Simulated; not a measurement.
# Layer-resolved density of states of Al(221)

The density of states of Al(221), projected onto the atoms of each layer (PBE-D3(BJ), 20 × 8 k-points in the plane). Symbols along the top name the layers, the dashed line is the Fermi level. The brightest or darkest 1 % of values share one colour.

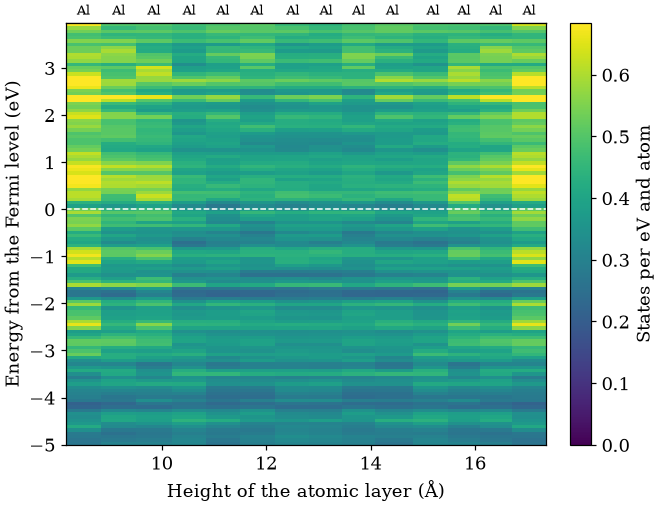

Within 1 eV of the Fermi level the lowest layer holds 0.57 states per eV and atom, the topmost 0.55 and the middle one 0.39. Near the lower face the layers keep the bulk's spacing, near the upper one they are relaxed.

Values given without a source come from calculations.

The run (SCF and DOS, PBE-D3(BJ), Al, 14 atoms, k-mesh 20×8×1, cutoff 420 eV) took 2.4 min on 2 threads of Arm Neoverse V2, shared host.
